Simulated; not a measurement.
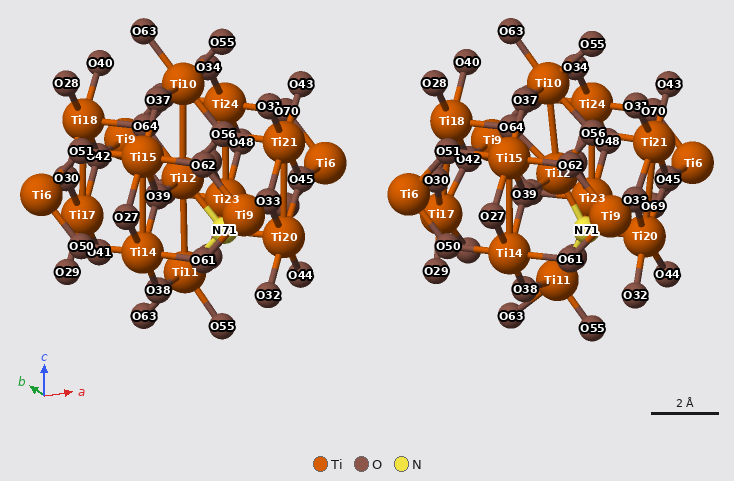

Two geometries of a defect cell of composition Ti24O46N (cell charge −1), drawn at one scale. One is the start of a relaxation, the other its converged end. Style: ball-and-stick. Shown: the atoms within 5.0 Å of the atom that moves most (axes of the cell of the calculation (origin shifted)), slightly off an axis.

The calculation used DFT, PBEsol, PAW, plane waves. (plane-wave cutoff 420 eV; k-point mesh 1 × 1 × 1; mesh shifted by (0.25, 0.25, 0.25); collinear spin; atoms relaxed in a fixed cell; force threshold 0.03 eV/Å; at most 80 steps)

Q: Which one is relaxed?

A: The right one is the relaxed one. Over 10 geometry steps the energy falls by 1.849 eV per cell of the calculation. Largest force component: 1.4 eV/Å at the start, 0.017 eV/Å at the end. The largest move is that of a Ti atom, 0.30 Å along [1 −1 1]. By element the largest moves are Ti 0.30 Å, N 0.15 Å, O 0.13 Å. The lattice vectors keep their values. Some distances before and after: Ti–Ti 2.914 → 3.293 Å, Ti–Ti 2.988 → 2.778 Å, O–Ti 1.979 → 1.783 Å, Ti–Ti 2.916 → 2.778 Å. Bond angles that change, for instance: Ti–N–Ti 96.3° → 120.8°, O–Ti–N 179.6° → 159.8°, Ti–Ti–N 138.0° → 156.5°. The program noted that the starting moments weren't kept.

Limits of the set-up: the cell is charged, on a uniform background, and energies carry no finite-size correction.

Timing: the PBEsol relaxation behind this (71 atoms in its input) needed 20 s of wall time on one NVIDIA GB200 GPU, with 8 threads of Arm Neoverse V2. Launch command: `dft run in.yaml --threads 8 --pin off --max-ram 118750MiB --runs-dir r --events-out ev --progress --plain --backend cuda --devices 0, --max-vram 170GiB`. The host was shared, and the program was a development build.
